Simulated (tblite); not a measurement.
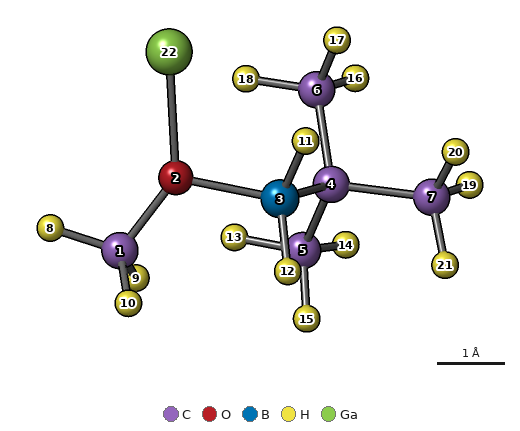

Fig. 1: The starting structure (ball-and-stick view, seen at a tilt; atoms are numbered from 1 in the order of the input). Sticks mark near contacts.

**Molecular dynamics of C₅H₁₄BGaO**

- system: C₅H₁₄BGaO
- method: GFN2-xTB Langevin dynamics, gas phase (tblite 0.8.0)

## The input
```
{"job": {"kind": "md", "xc": "GFN2-xTB", "basis": "xTB", "temperature": 500.0, "steps": 2000}, "charge": 0, "multiplicity": 1, "parts": [{"atoms": "0-20", "charge": -1, "multiplicity": 1}, {"atoms": "21-21", "charge": 1, "multiplicity": 1}]}
C      2.645803     0.064465    -0.873665
O      1.880135    -0.868996    -0.145614
B      0.834931    -0.264074     0.896426
C     -0.649327    -0.043900     0.218767
C     -0.681733     1.020746    -0.885237
C     -1.188288    -1.350995    -0.374828
C     -1.613968     0.407447     1.322853
H      3.352974    -0.476288    -1.510876
H      2.006142     0.690192    -1.497443
H      3.200211     0.709675    -0.187445
H      0.759153    -1.160554     1.733504
H      1.313943     0.721011     1.355403
H     -0.142041     0.682185    -1.768876
H     -1.708830     1.234933    -1.188448
H     -0.231850     1.947051    -0.534809
H     -2.207296    -1.227370    -0.745786
H     -1.192271    -2.138251     0.386439
H     -0.564208    -1.682102    -1.214670
H     -2.629890     0.517369     0.939844
H     -1.626135    -0.314188     2.136440
H     -1.293960     1.363866     1.728707
Ga     1.700134    -2.784353     0.110995
```

The first line tells a small driver script what to run in tblite; the rest is the geometry in Å.

Command:
```bash
OMP_NUM_THREADS=1 python <driver script> task.json out
```

## Output
```
t/fs     T/K      E/eV
    0.0   625.7   -664.43245
   75.0   342.5   -663.09581
  150.0   440.7   -662.93420
  225.0   544.7   -663.21368
  300.0   489.3   -663.15823
  375.0   478.3   -663.50117
  450.0   471.8   -663.16044
  525.0   417.5   -663.07670
  600.0   449.3   -663.19961
  675.0   525.1   -663.22531
  750.0   442.7   -663.28578
  825.0   366.8   -662.84383
  900.0   568.8   -662.87632
  975.0   485.4   -662.54799
```

## Trajectory as extended XYZ (Å, eV, eV/Å), 5 of the 14 frames kept, from step=0 to step=1950
```
22
Properties=species:S:1:pos:R:3:forces:R:3 step=0 time_fs=0.0 energy=-664.43245 temperature=625.7
C     2.5565    0.1987   -0.8692    0.0040  -0.0020   0.0000
O     1.7909   -0.7348   -0.1411   -0.0010   0.0090   0.0060
B     0.7457   -0.1299    0.9009   -0.0070   0.0040  -0.0070
C    -0.7386    0.0903    0.2232   -0.0040   0.0100  -0.0010
C    -0.7710    1.1549   -0.8808   -0.0010  -0.0040   0.0010
C    -1.2775   -1.2168   -0.3704    0.0030   0.0080   0.0060
C    -1.7032    0.5416    1.3273    0.0020   0.0010  -0.0020
H     3.2637   -0.3421   -1.5064    0.0040  -0.0070  -0.0030
H     1.9169    0.8244   -1.4930    0.0000   0.0010  -0.0010
H     3.1110    0.8439   -0.1830    0.0010   0.0040  -0.0010
H     0.6699   -1.0264    1.7380    0.0030   0.0040  -0.0010
H     1.2247    0.8552    1.3599   -0.0010  -0.0010   0.0040
H    -0.2313    0.8164   -1.7644   -0.0040   0.0050   0.0030
H    -1.7981    1.3691   -1.1840    0.0080  -0.0040   0.0040
H    -0.3211    2.0812   -0.5303   -0.0040  -0.0100  -0.0030
H    -2.2966   -1.0932   -0.7413    0.0070   0.0000   0.0000
H    -1.2815   -2.0041    0.3909   -0.0100  -0.0040  -0.0020
H    -0.6535   -1.5479   -1.2102   -0.0050  -0.0030   0.0020
H    -2.7191    0.6516    0.9443    0.0070   0.0020   0.0030
H    -1.7154   -0.1800    2.1409   -0.0030  -0.0040  -0.0110
H    -1.3832    1.4981    1.7332    0.0000  -0.0080   0.0030
Ga    1.6109   -2.6502    0.1155   -0.0020   0.0010  -0.0010
22
Properties=species:S:1:pos:R:3:forces:R:3 step=450 time_fs=225.0 energy=-663.21368 temperature=544.7
C     2.3142    0.3107   -1.2325   -1.2910   0.7580   2.5850
O     1.5541   -0.6108   -0.3776    0.8540   0.2960   0.3430
B     0.6227    0.0144    1.0426   -0.1870   1.9100  -1.1270
C    -0.9117    0.2612    0.4872   -0.8450  -1.5080  -1.3490
C    -1.1525    1.2463   -0.6987    3.1650  -0.1800   1.2980
C    -1.5528   -1.1231    0.0358   -0.9030   0.8180   1.1140
C    -1.8014    0.6687    1.6265   -0.3480  -2.3750   1.7440
H     3.2559   -0.1078   -1.5080    0.3800  -0.4200  -0.3690
H     1.6549    0.5822   -2.0166   -0.2380   0.0510  -1.1050
H     2.5003    1.2728   -0.6689   -0.0700  -0.9780  -0.2440
H     0.6901   -0.7259    2.0109    0.2310   0.1350  -0.7900
H     1.0236    1.1812    1.1678    0.4200  -1.1370   0.2600
H    -0.7788    0.7571   -1.5833    0.1520   0.2000  -0.4060
H    -2.0875    1.6511   -0.8689   -2.1890   0.0000   0.0020
H    -0.5469    2.1345   -0.4432    0.1480  -0.2810  -0.4780
H    -2.6285   -0.9666   -0.2080    0.6120  -0.0070  -0.1430
H    -1.5844   -1.7605    0.9380    0.3390  -0.1390  -0.5110
H    -1.0936   -1.6372   -0.7964    0.3860   0.0490  -0.1820
H    -2.8084    0.6687    1.2610   -0.6910   0.7040  -0.0220
H    -1.8030   -0.2610    2.3101    0.0580   1.4490  -0.3010
H    -1.5635    1.5112    2.2561    0.2090   0.2730  -0.3750
Ga    1.5685   -2.5256   -0.0875   -0.1930   0.3830   0.0570
22
Properties=species:S:1:pos:R:3:forces:R:3 step=900 time_fs=450.0 energy=-663.16044 temperature=471.8
C     2.4961    0.4629   -1.0560    1.8440  -0.3110  -1.2320
O     1.4796   -0.3424   -0.6123   -0.1510  -0.0420   1.1170
B     0.5359    0.2938    0.5848   -0.2090  -1.4870  -0.1470
C    -1.0137    0.3852    0.0036    0.4710   2.2590   0.9530
C    -1.3370    1.7175   -0.7211    2.1820  -0.3060   0.3550
C    -1.2783   -0.7253   -0.9290   -0.4780  -1.4610   0.7050
C    -1.9791    0.3770    1.2315    1.0470   0.7130  -1.0230
H     3.4101   -0.1773   -1.3915   -1.3100   0.8520   0.2280
H     2.1810    1.1235   -1.8469   -0.3810  -0.1610  -1.2010
H     2.8813    1.2127   -0.3968    0.2440  -0.0730   1.4640
H     0.5024   -0.7394    1.2869    0.0880   0.1200   0.2210
H     1.0433    1.1956    1.1790   -0.1530  -0.1150  -0.5190
H    -0.4797    2.3864   -0.6421    0.0310   0.0060  -0.2820
H    -1.6334    1.6289   -1.7250   -0.0160  -0.4100  -1.3840
H    -2.1090    2.1902   -0.2406   -1.9270   1.2060   1.2020
H    -2.1795   -0.7626   -1.4633   -1.5450   0.9670  -1.0130
H    -1.4184   -1.6232   -0.3500    0.5120  -1.0130   0.7100
H    -0.4857   -0.8688   -1.6148    0.8370  -0.0180  -0.8590
H    -2.9367    0.2990    0.7714   -1.0560   0.1950   0.3520
H    -1.7777   -0.4703    1.8320    0.0780  -0.7500   0.6830
H    -1.8220    1.3023    1.8263   -0.3390  -0.7390  -0.4590
Ga    1.1634   -2.4220   -0.4934    0.2300   0.5700   0.1280
22
Properties=species:S:1:pos:R:3:forces:R:3 step=1500 time_fs=750.0 energy=-663.28578 temperature=442.7
C     2.4029   -0.1531   -1.7160    1.9330   0.2720  -0.8480
O     1.2844   -0.7763   -1.2288   -0.3930   0.0570   1.1130
B     0.5397   -0.2373    0.2666   -0.3460  -0.2220  -1.2740
C    -0.8589    0.6162    0.0147    0.1600   1.1010   0.8790
C    -0.7783    1.8676   -0.9141    3.4360  -0.6120   1.7960
C    -1.8573   -0.2889   -0.6412   -0.1320  -0.4160  -0.9690
C    -1.2693    0.9948    1.4661   -1.4980  -0.1780  -0.2790
H     3.2355   -0.9253   -2.0152   -1.2970   0.8850   0.0430
H     2.1562    0.4947   -2.5741    0.1130  -0.3250  -0.0840
H     2.9416    0.5003   -1.0143   -0.4540  -0.1410   0.3260
H     0.2849   -1.3856    0.6737    0.0580   0.5970   0.3020
H     1.3866    0.3563    0.7824    0.4100   0.0980   0.3990
H    -1.6381    2.3288   -1.2637   -1.6760   0.0730  -0.6290
H    -0.2104    2.6719   -0.4002   -0.1870  -0.3220  -0.0570
H    -0.0867    1.5027   -1.6712   -0.4640   0.4470  -0.6590
H    -2.8391    0.1351   -0.9623    0.6630  -0.1840   0.7210
H    -1.9303   -1.1190    0.0442   -0.6840  -0.5500  -0.2730
H    -1.3475   -0.5907   -1.5814   -0.4560  -0.3600   0.3150
H    -0.6722    1.7262    1.9303    1.2980   0.8960   0.0800
H    -2.2672    1.4590    1.5089   -0.0740  -0.4060  -0.2710
H    -1.2599    0.1631    2.1768   -0.1090  -0.2100  -0.5070
Ga    1.1320   -2.6611   -1.0909   -0.2990  -0.4980  -0.1260
22
Properties=species:S:1:pos:R:3:forces:R:3 step=1950 time_fs=975.0 energy=-662.54799 temperature=485.4
C     2.1493    0.4454   -1.8335   -0.7810   0.2270  -1.1110
O     1.5985   -0.4766   -0.9309   -0.4960   1.6790  -0.6650
B     0.8060    0.2905    0.1546   -0.1700  -1.1190   2.4330
C    -0.7619    0.9578   -0.0725    1.2750  -1.7890   0.0570
C    -0.9138    2.4315   -0.1282    2.6490   1.9770  -1.7750
C    -1.3529    0.3136   -1.3225   -1.0290   1.0820  -1.9430
C    -1.6405    0.3731    1.0495    1.2720   0.3280   0.9560
H     2.8907   -0.0581   -2.4912   -0.7670   0.1030  -0.2480
H     1.2322    0.9619   -2.3821    2.2190  -0.6830   0.7170
H     2.7394    1.1013   -1.2276    0.0780   1.1030   0.0840
H     0.5438   -0.8713    0.7889    0.1100   0.7820  -0.0030
H     1.6415    0.8845    0.8821   -0.8970  -0.2040  -0.8430
H    -0.1238    2.9262    0.5385   -1.3320  -0.4470  -0.8500
H    -0.6736    2.7315   -1.2220    0.1240  -0.0690   1.4890
H    -1.8772    2.8743   -0.0080   -0.6890  -0.1590   0.7060
H    -2.3806    0.7156   -1.2951   -0.1860  -0.8450  -0.2460
H    -1.3430   -0.8071   -1.2406    0.0050   0.9900  -0.4800
H    -1.0359    0.7239   -2.4117    0.1630  -1.1070   2.2910
H    -1.2282    0.5663    2.0590    0.5340  -0.4470  -0.5280
H    -2.5863    0.8446    1.1864   -1.0690  -0.0070  -0.8460
H    -1.6297   -0.6833    0.8181   -0.6860  -0.1430   0.7090
Ga    1.0954   -2.1903   -1.1352   -0.3260  -1.2520   0.0930
```

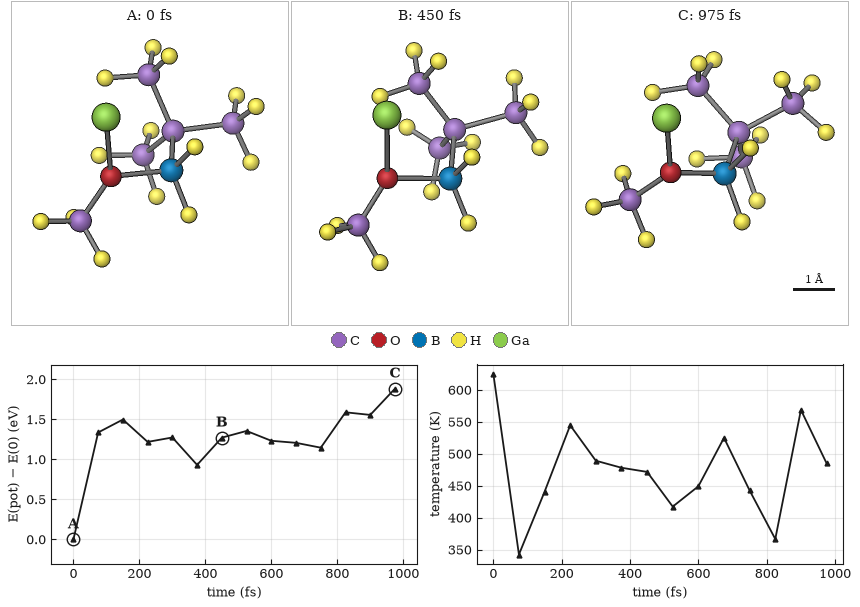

Fig. 2: Frames of the molecular dynamics (ball-and-stick, seen at a tilt) above the curves, on which the letters mark them. The trajectory kept here has 14 frames over 975 fs. The temperature starts at 626 K, ranges from 342 to 626 K and averages 465 K over the second half. The potential energy ends 1.884 eV above its first value. After an unweighted best fit of the last frame on the first, the root-mean-square displacement is 1.10 Å, and H21 has moved furthest (2.29 Å).

## Summary

| quantity | value |
| --- | --- |
| outcome | finished |
| mean temperature over the second half | 465 K |
| trajectory | 14 frames kept, 975 fs |
| hardware | 1 CPU thread, shared host |
| wall time | 13 s |
| peak memory | 0.19 GiB |

Hardware: one thread of AMD EPYC 9R45. The machine was shared with other jobs.
